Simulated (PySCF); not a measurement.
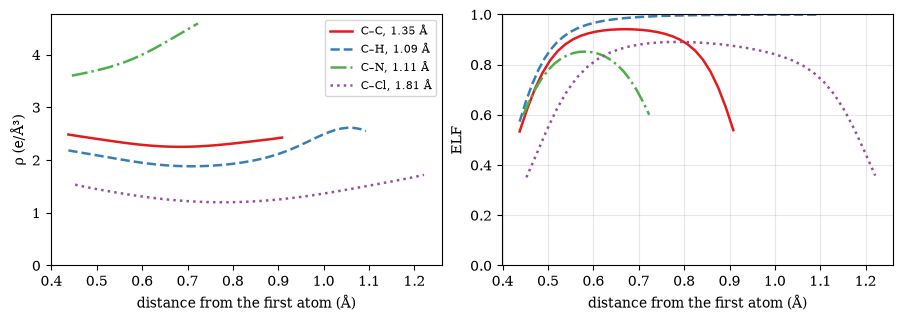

*C7H4ClN (SMILES N#Cc1ccccc1Cl). Electron density and electron localisation function along straight lines between neighbouring atoms. The curves leave out the atomic cores.*

Geometry: GFN2-xTB, MD frame at 250 fs, 400 K.

Level of theory: PySCF 2.14.0, PBE0/pcSseg-1, SCF density, gas phase, non-relativistic.

```yaml
atoms:
  - { symbol: N, position_ang: [2.8650, 1.4131, 0.3735] }
  - { symbol: C, position_ang: [1.9047, 0.8577, 0.2935] }
  - { symbol: C, position_ang: [0.6530, 0.2684, 0.2694] }
  - { symbol: C, position_ang: [-0.4385, 1.0295, 0.4701] }
  - { symbol: C, position_ang: [-1.7323, 0.6234, 0.2709] }
  - { symbol: C, position_ang: [-1.9759, -0.7125, -0.1300] }
  - { symbol: C, position_ang: [-0.8587, -1.5565, -0.2947] }
  - { symbol: C, position_ang: [0.4659, -1.0673, -0.0495] }
  - { symbol: Cl, position_ang: [1.7613, -2.2610, -0.4611] }
  - { symbol: H, position_ang: [-0.2894, 2.1031, 0.6403] }
  - { symbol: H, position_ang: [-2.6010, 1.3128, 0.3898] }
  - { symbol: H, position_ang: [-3.0156, -1.0523, -0.4317] }
  - { symbol: H, position_ang: [-1.0445, -2.5753, -0.6453] }
```

What kind of bonding do the profiles show?

Answer. C–C (1.35 Å): the density is about 2.3 e/Å³ at the midpoint; the ELF peaks at about 0.95 between the atoms (a covalent bond).
C–H (1.09 Å): ρ at the midpoint is about 2 e/Å³; the ELF climbs to about 1 towards the hydrogen, as it does in any bond to H; a covalent bond by its length.
C–N (1.11 Å): the density is about 3.8 e/Å³ at the midpoint; the ELF peaks at about 0.85 between the atoms; a short, multiple covalent bond.
C–Cl (1.81 Å): ρ at the midpoint is about 1.3 e/Å³; the ELF peaks at about 0.90 between the atoms; localised, covalent bonding.

Cost: the PBE0/pcSseg-1 NMR shielding run behind this (13 atoms in its input) took 69 s of wall time on one thread of AMD EPYC, with a peak memory of 0.81 GiB. The host was shared with other jobs.
